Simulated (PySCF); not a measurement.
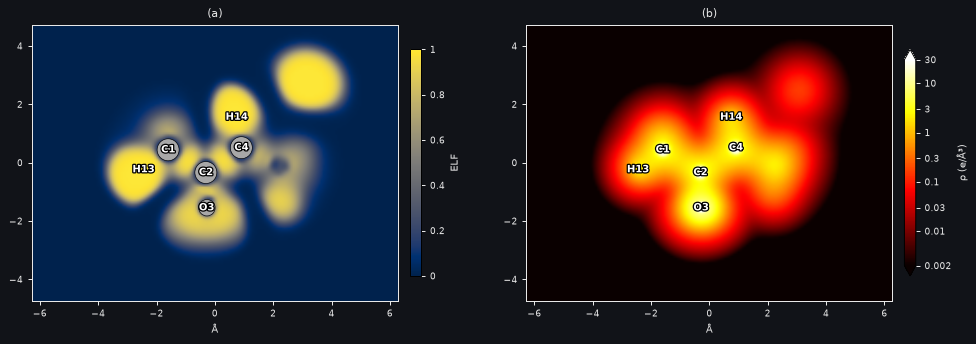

C6H10O3Si. (a) ELF; (b) electron density on the plane of atoms C1, C2 and O3. Grey discs cover the atomic cores in the ELF map.

Geometry: GFN2-xTB.

Method: PBE0/pcSseg-1, SCF density, gas phase, non-relativistic in PySCF 2.14.0.

Input

```
{"job": {"kind": "nmr", "xc": "PBE0", "basis": "pcSseg-1"}, "charge": 0, "multiplicity": 1}
C      2.496495    -0.265879    -1.419245
C      1.647241    -0.791052    -0.286256
O      1.612652    -1.958704     0.018907
C      0.850977     0.254910     0.404381
C      0.278968    -0.043563     1.763954
C     -0.647434     0.025874     0.603096
Si    -1.818010     1.505781     0.312865
O     -1.098001    -1.252528     0.174879
C     -2.152940    -1.272508    -0.572829
O     -2.798703    -0.312132    -0.917599
H      1.871455     0.266210    -2.133708
H      3.234751     0.430941    -1.027042
H      3.004860    -1.088102    -1.915919
H      1.132701     1.275962     0.182770
H      0.495844    -1.028458     2.152714
H      0.251814     0.749540     2.493940
H     -3.094642     1.309329     0.981992
H     -1.758829     1.973930    -1.063942
H     -1.105869     2.532968     1.108774
H     -2.408478    -2.301841    -0.864770
```

Launched as:

```sh
OMP_NUM_THREADS=1 python probes_run.py task.json out
```

Q: Read the bonding off the picture.

A: Atoms in the plane: C, O and H.
C–O (1.21 Å): the density is about 3.3 e/Å³ at the midpoint; the ELF peaks at about 0.85 between the atoms (a short, multiple covalent bond).
C–C (1.48 Å): ρ at the midpoint is about 1.8 e/Å³; the ELF peaks at about 0.95 between the atoms; a shared electron pair.
C–H (1.09 Å): ρ is about 2 e/Å³ halfway; the ELF climbs to about 1 towards the hydrogen, as it does in any bond to H: an ordinary covalent bond to hydrogen.
C–C (1.51 Å): ρ at the midpoint is about 1.7 e/Å³; the ELF peaks at about 0.95 between the atoms (a shared electron pair).
The ELF also peaks beside O3, away from the bonds: lone-pair regions.

The PBE0/pcSseg-1 NMR shielding run behind this (20 atoms in its input) took 1.7 min of wall time on one thread of Arm Neoverse N1, with a peak memory of 1 GiB. The host was shared with other jobs, which can slow a run.
